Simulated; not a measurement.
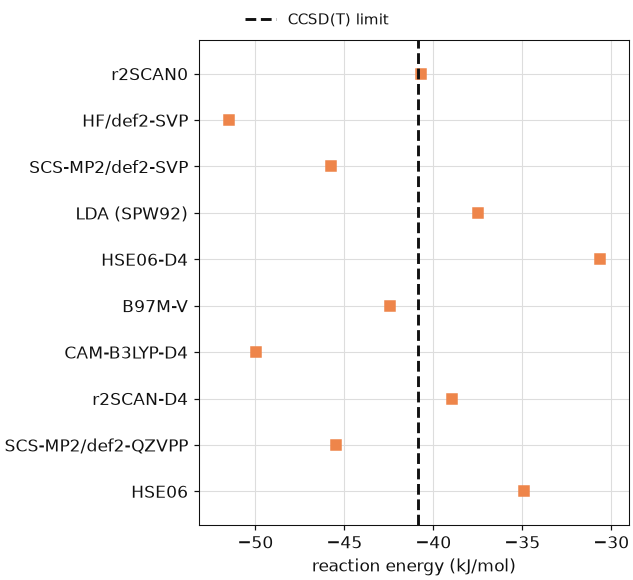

Electronic reaction energy of Si₂H₃SClF₂ (F[SiH](F)S[SiH2]Cl) + CH₄O (CO) → CH₅ClOSi (CO[SiH2]Cl) + SiH₂SF₂ (F[SiH](F)S) (SMILES in brackets) at several levels (functionals in def2-TZVPP unless a basis is named), isolated molecules at PBE0-D4 triple-zeta geometries, minima by their frequencies, no zero-point or thermal terms. The line is frozen-core CCSD(T) at the basis limit (MP2 extrapolated from triple and quadruple zeta, plus CCSD(T) less MP2 in a smaller set). No dispersion term is added to r2SCAN0 and HSE06. The distance of HF/def2-SVP, SCS-MP2/def2-SVP and SCS-MP2/def2-QZVPP to the limit includes basis error. The limit lies 4.5 kJ/mol from CCSD(T)/def2-TZVPP, so the line itself is uncertain by a part of that.

Q: Which level comes closest to the line (CCSD(T) limit), and which misses most?

A: Closest r2SCAN0 (−40.7 kJ/mol), against −40.9 kJ/mol; farthest HF/def2-SVP (−51.5 kJ/mol).

Q: What range do the values span, the line included?

A: From −51.5 kJ/mol (HF/def2-SVP) to −30.7 kJ/mol (HSE06-D4).

Caveats: one conformer of each flexible molecule.
